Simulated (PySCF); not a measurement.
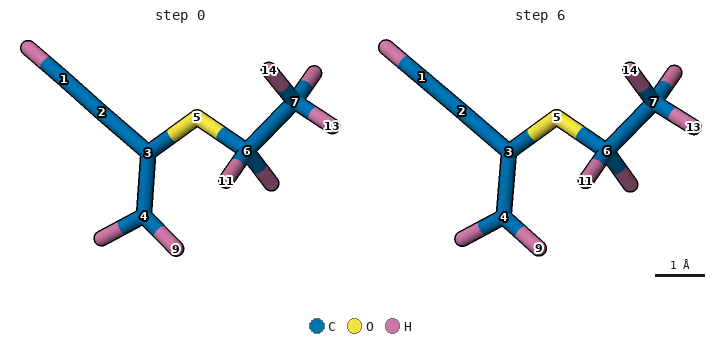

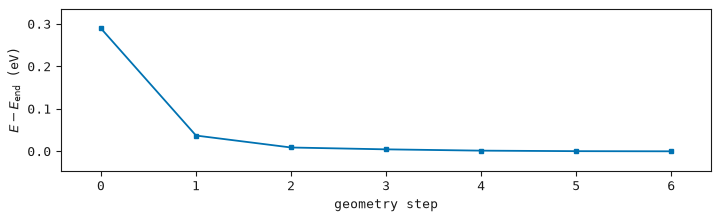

First and last geometry of a relaxation of C6H8O, with the history of the run. Style: stick. Shown at a tilt.

The start comes from GFN2-xTB. Its atoms were then displaced at random by about 0.01 Å.

Level of theory: PySCF 2.14.0, density-fitted response routines, PBE0-D3(BJ)/def2-SVP geometry optimisation, gas phase. 

Q: What do the curves and the structures tell?

A: It converged. Over 6 geometry steps the energy falls by 0.290 eV. The largest move after the best rigid fit is that of an H atom, 0.059 Å. Largest moves by element: H 0.059 Å, C 0.057 Å, O 0.017 Å. Among the contacts that change: C–H 1.052 → 1.100 Å, C–C 1.168 → 1.212 Å, C–C 1.307 → 1.347 Å, C–O 1.377 → 1.348 Å. Among the angles between lasting bonds that change: C–C–H 127.0° → 122.8°, H–C–H 114.8° → 118.2°, H–C–H 111.2° → 108.5°.

Timing: the PBE0-D3(BJ)/def2-SVP geometry optimisation behind this (15 atoms in its input) took 1.9 min of wall time on one thread of AMD EPYC, with a peak memory of 0.54 GiB. The host was shared with other jobs, which can slow a run.
